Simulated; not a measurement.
# C₂H₆BrNSi: geometry relaxation (part 2 of 2)

The same run, continued: C₂H₆BrNSi, SMILES C=C(Br)N[SiH3]; RKS PBE-D4/def2-SVP. The geometry: force-field start.

Geometry of the input (Å):
```
C  -0.0034  1.4207  1.0956
C  -0.2308  0.1359  1.1160
Br -0.5938  -0.6941  2.7578
N  -0.1253  -0.7226  0.0547
Si 0.2133  -0.6651  -1.5811
H  0.1343  2.0126  0.1568
H  -0.0700  2.0678  1.9908
H  -0.2391  -1.6724  0.3826
H  -0.2588  0.6419  -2.0900
H  -0.4334  -1.8064  -2.2102
H  1.6722  -0.7753  -1.6523
```

## Trajectory as extended XYZ, continued
```
11
Properties=species:S:1:pos:R:3:forces:R:3 step=5 energy=-81552.74205
C     0.0755    1.4118    1.0457    0.0386  -0.0051   0.0054
C    -0.2263    0.0999    1.1538   -0.0132  -0.0045  -0.0075
Br   -0.6785   -0.6307    2.8778    0.0161   0.0159  -0.1007
N    -0.2605   -0.8423    0.1384    0.0152  -0.0901  -0.0179
Si    0.2267   -0.5930   -1.5494   -0.0544   0.0378   0.1670
H     0.3307    1.8269    0.0581    0.0043   0.0633   0.0169
H     0.0759    2.0755    1.9178    0.0026  -0.0107  -0.0370
H    -0.5209   -1.7821    0.4401   -0.0194  -0.0043  -0.0243
H    -0.5038    0.5838   -2.1318   -0.0102   0.0015  -0.0112
H    -0.1588   -1.8599   -2.2517    0.0121  -0.0226   0.0080
H     1.7051   -0.3471   -1.6780    0.0083   0.0188   0.0013
11
Properties=species:S:1:pos:R:3:forces:R:3 step=6 energy=-81552.74632
C     0.1352    1.3830    1.0260   -0.0869  -0.0778   0.1061
C    -0.2320    0.0868    1.1472    0.0228   0.0265   0.0610
Br   -0.6984   -0.6159    2.8749   -0.0004   0.0192  -0.0371
N    -0.3053   -0.8604    0.1403    0.0533  -0.0652  -0.0424
Si    0.2086   -0.5723   -1.5309    0.0511  -0.0729  -0.0653
H     0.3840    1.7858    0.0343    0.0376   0.0801  -0.0614
H     0.1687    2.0554    1.8919    0.0169  -0.0425  -0.0462
H    -0.6291   -1.7872    0.4281    0.0299   0.1137  -0.0449
H    -0.6153    0.5288   -2.1576    0.0773  -0.0961   0.0279
H    -0.0228   -1.8890   -2.2348    0.0265   0.1727   0.0747
H     1.6716   -0.1721   -1.5987   -0.2281  -0.0578   0.0277
11
Properties=species:S:1:pos:R:3:forces:R:3 step=7 energy=-81552.75036
C     0.1173    1.3948    1.0345   -0.0090  -0.0598   0.0272
C    -0.2277    0.0921    1.1471   -0.0035   0.0229   0.0222
Br   -0.6976   -0.6203    2.8689    0.0079   0.0064  -0.0095
N    -0.2885   -0.8553    0.1389    0.0157  -0.0316  -0.0208
Si    0.2092   -0.5826   -1.5372    0.0467  -0.0065  -0.0176
H     0.3710    1.8134    0.0487    0.0156   0.0288  -0.0222
H     0.1517    2.0559    1.9078   -0.0093  -0.0179  -0.0212
H    -0.5981   -1.7842    0.4301   -0.0061   0.0529  -0.0185
H    -0.5864    0.5329   -2.1632    0.0104  -0.0387   0.0167
H    -0.0575   -1.8859   -2.2387    0.0141   0.0603   0.0409
H     1.6718   -0.2179   -1.6162   -0.0825  -0.0168   0.0029
11
Properties=species:S:1:pos:R:3:forces:R:3 step=8 energy=-81552.75240
C     0.1248    1.3910    1.0342   -0.0047  -0.0046   0.0261
C    -0.2279    0.0909    1.1466    0.0248   0.0103  -0.0120
Br   -0.6857   -0.6225    2.8704   -0.0026  -0.0009  -0.0031
N    -0.2900   -0.8550    0.1374    0.0132   0.0065   0.0049
Si    0.2104   -0.5814   -1.5361   -0.0070  -0.0079  -0.0042
H     0.3729    1.8183    0.0496   -0.0051  -0.0049  -0.0017
H     0.1736    2.0447    1.9121   -0.0031  -0.0029  -0.0142
H    -0.6448   -1.7697    0.4170   -0.0193  -0.0016  -0.0036
H    -0.6051    0.5055   -2.1824   -0.0002  -0.0030   0.0014
H    -0.0225   -1.8929   -2.2262    0.0022   0.0032   0.0046
H     1.6596   -0.1859   -1.6018    0.0018   0.0058   0.0018
11
Properties=species:S:1:pos:R:3:forces:R:3 step=9 energy=-81552.75310
C     0.1370    1.3858    1.0338   -0.0005   0.0385   0.0216
C    -0.2170    0.0866    1.1472   -0.0454   0.0077  -0.0390
Br   -0.6702   -0.6250    2.8721    0.0131  -0.0173   0.0207
N    -0.2912   -0.8568    0.1370   -0.0207  -0.0928   0.0434
Si    0.2114   -0.5820   -1.5348   -0.0075   0.0035  -0.0055
H     0.3580    1.8243    0.0473    0.0001  -0.0290   0.0071
H     0.2051    2.0326    1.9153    0.0096   0.0041  -0.0063
H    -0.7130   -1.7506    0.4012    0.0360   0.0953  -0.0271
H    -0.6229    0.4767   -2.2051   -0.0028  -0.0045  -0.0033
H     0.0207   -1.9047   -2.2146   -0.0032  -0.0052  -0.0115
H     1.6472   -0.1437   -1.5786    0.0212  -0.0003  -0.0001
11
Properties=species:S:1:pos:R:3:forces:R:3 step=10 energy=-81552.75351
C     0.1330    1.3865    1.0337    0.0087   0.0333   0.0162
C    -0.2238    0.0881    1.1471    0.0267  -0.0146  -0.0267
Br   -0.6575   -0.6295    2.8750   -0.0078  -0.0065   0.0153
N    -0.2897   -0.8574    0.1382   -0.0545  -0.0912   0.0394
Si    0.2139   -0.5820   -1.5333   -0.0108   0.0020  -0.0171
H     0.3590    1.8216    0.0466   -0.0215  -0.0187   0.0097
H     0.2149    2.0311    1.9157   -0.0005   0.0041  -0.0083
H    -0.7359   -1.7417    0.3952    0.0434   0.0977  -0.0285
H    -0.6288    0.4657   -2.2113    0.0083   0.0030   0.0000
H     0.0328   -1.9059   -2.2139    0.0023  -0.0068  -0.0020
H     1.6473   -0.1335   -1.5723    0.0057  -0.0022   0.0020
11
Properties=species:S:1:pos:R:3:forces:R:3 step=11 energy=-81552.75482
C     0.1222    1.3907    1.0355   -0.0078  -0.0220   0.0023
C    -0.2201    0.0880    1.1485    0.0021  -0.0024  -0.0020
Br   -0.6139   -0.6445    2.8819    0.0044   0.0001   0.0050
N    -0.2966   -0.8528    0.1364    0.0033   0.0155  -0.0105
Si    0.2218   -0.5852   -1.5327    0.0032   0.0022   0.0022
H     0.3053    1.8303    0.0424   -0.0030   0.0094  -0.0045
H     0.2272    2.0318    1.9174    0.0020   0.0007  -0.0031
H    -0.7703   -1.7230    0.3825   -0.0077  -0.0022   0.0127
H    -0.6013    0.4702   -2.2231    0.0045  -0.0003  -0.0014
H     0.0303   -1.9094   -2.2109    0.0008   0.0014  -0.0031
H     1.6607   -0.1533   -1.5572   -0.0017  -0.0025   0.0024
11
Properties=species:S:1:pos:R:3:forces:R:3 step=12 energy=-81552.75529
C     0.1024    1.3964    1.0367   -0.0062  -0.0049  -0.0781
C    -0.2166    0.0875    1.1502   -0.0093  -0.0066   0.0223
Br   -0.5228   -0.6722    2.8959    0.0221   0.0198  -0.0398
N    -0.3151   -0.8442    0.1323   -0.0415  -0.0199  -0.0127
Si    0.2370   -0.5910   -1.5298    0.0133   0.0203   0.0238
H     0.2014    1.8498    0.0337    0.0080  -0.0199   0.1181
H     0.2646    2.0262    1.9202   -0.0113  -0.0224  -0.0544
H    -0.8535   -1.6847    0.3567    0.0313   0.0479   0.0143
H    -0.5538    0.4689   -2.2537    0.0079  -0.0139   0.0083
H     0.0403   -1.9167   -2.2045    0.0002   0.0059  -0.0045
H     1.6813   -0.1769   -1.5170   -0.0145  -0.0064   0.0026
11
Properties=species:S:1:pos:R:3:forces:R:3 step=13 energy=-81552.75590
C     0.1036    1.3954    1.0351   -0.0069   0.0016  -0.0668
C    -0.2200    0.0879    1.1488    0.0041   0.0024   0.0115
Br   -0.5274   -0.6681    2.8930   -0.0006   0.0086  -0.0152
N    -0.3197   -0.8438    0.1313   -0.0013  -0.0034  -0.0254
Si    0.2334   -0.5900   -1.5298    0.0037   0.0125   0.0198
H     0.2244    1.8470    0.0349   -0.0127  -0.0139   0.0806
H     0.2485    2.0282    1.9182    0.0104  -0.0105  -0.0233
H    -0.8345   -1.6949    0.3644    0.0042   0.0100   0.0168
H    -0.5556    0.4741   -2.2478    0.0024  -0.0079   0.0027
H     0.0343   -1.9134   -2.2079   -0.0009   0.0040  -0.0026
H     1.6783   -0.1793   -1.5193   -0.0023  -0.0033   0.0019
11
Properties=species:S:1:pos:R:3:forces:R:3 step=14 energy=-81552.75634
C     0.0954    1.3950    1.0275    0.0086  -0.0067   0.0207
C    -0.2209    0.0865    1.1448   -0.0146  -0.0045   0.0461
Br   -0.5056   -0.6697    2.8940    0.0053   0.0088  -0.0167
N    -0.3287   -0.8457    0.1299    0.0029  -0.0011  -0.0104
Si    0.2375   -0.5903   -1.5246   -0.0018   0.0017  -0.0295
H     0.1977    1.8535    0.0316   -0.0048   0.0018  -0.0173
H     0.2597    2.0236    1.9097   -0.0013  -0.0007  -0.0029
H    -0.8466   -1.6942    0.3648   -0.0017   0.0010   0.0102
H    -0.5410    0.4814   -2.2417    0.0030  -0.0017  -0.0052
H     0.0332   -1.9078   -2.2128    0.0007   0.0017   0.0009
H     1.6845   -0.1894   -1.5026    0.0036  -0.0003   0.0041
11
Properties=species:S:1:pos:R:3:forces:R:3 step=15 energy=-81552.75650
C     0.0923    1.3959    1.0282   -0.0075   0.0044  -0.0060
C    -0.2222    0.0869    1.1452    0.0060  -0.0056   0.0326
Br   -0.4848   -0.6749    2.8956    0.0003   0.0061  -0.0153
N    -0.3355   -0.8426    0.1283    0.0047   0.0159  -0.0162
Si    0.2396   -0.5911   -1.5245    0.0020   0.0006  -0.0143
H     0.1773    1.8576    0.0313   -0.0013  -0.0076   0.0098
H     0.2643    2.0228    1.9101    0.0029  -0.0010  -0.0051
H    -0.8583   -1.6882    0.3617   -0.0090  -0.0110   0.0109
H    -0.5291    0.4825   -2.2500    0.0031  -0.0038   0.0012
H     0.0329   -1.9085   -2.2121    0.0000   0.0011   0.0007
H     1.6886   -0.1974   -1.4930   -0.0013   0.0010   0.0015
11
Properties=species:S:1:pos:R:3:forces:R:3 step=16 energy=-81552.75654
C     0.0881    1.3972    1.0297    0.0112   0.0040  -0.0240
C    -0.2206    0.0868    1.1463   -0.0203   0.0050   0.0014
Br   -0.4722   -0.6791    2.8957    0.0053  -0.0014  -0.0056
N    -0.3419   -0.8388    0.1264    0.0137   0.0101  -0.0138
Si    0.2405   -0.5918   -1.5254    0.0031   0.0034   0.0105
H     0.1630    1.8601    0.0319   -0.0020  -0.0106   0.0263
H     0.2702    2.0222    1.9108   -0.0006   0.0025  -0.0021
H    -0.8649   -1.6842    0.3607   -0.0071  -0.0078   0.0050
H    -0.5204    0.4824   -2.2582   -0.0002  -0.0050   0.0042
H     0.0330   -1.9101   -2.2112   -0.0001   0.0005  -0.0001
H     1.6904   -0.2016   -1.4860   -0.0029  -0.0006  -0.0018
```

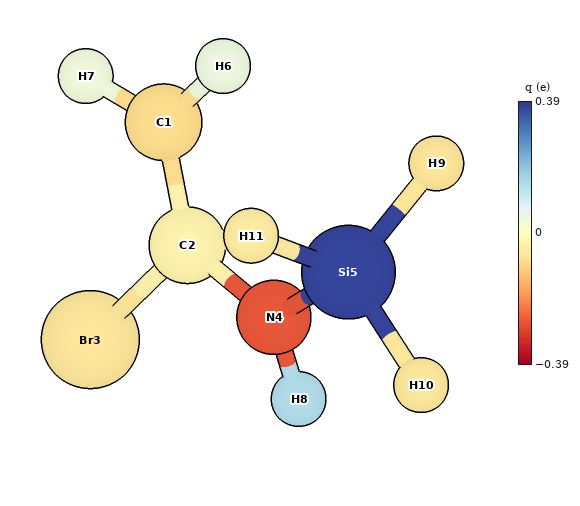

Mulliken charges, as the colour of each atom (ball-and-stick view, seen at a tilt; atoms are numbered from 1 in the order of the input). By element: C −0.08 to −0.03, Br −0.06, N −0.26, Si +0.37 and H −0.06 to +0.14 e.

## Results in brief

| quantity | value |
| --- | --- |
| outcome | converged |
| total energy | −81552.7566 eV |
| mean-field energy | −81552.4751 eV |
| dispersion energy | −0.2815 eV |
| SCF solution under orbital rotations | stable |
| largest force (length of the vector) at the end | 0.028 eV/Å |
| dipole moment | 1.57 D |
| hardware | 4 threads of Arm Neoverse V1, 23 GiB of memory available, shared host |
| wall time | 27 s (CPU time 100 s) |
| peak memory | 0.17 GiB |
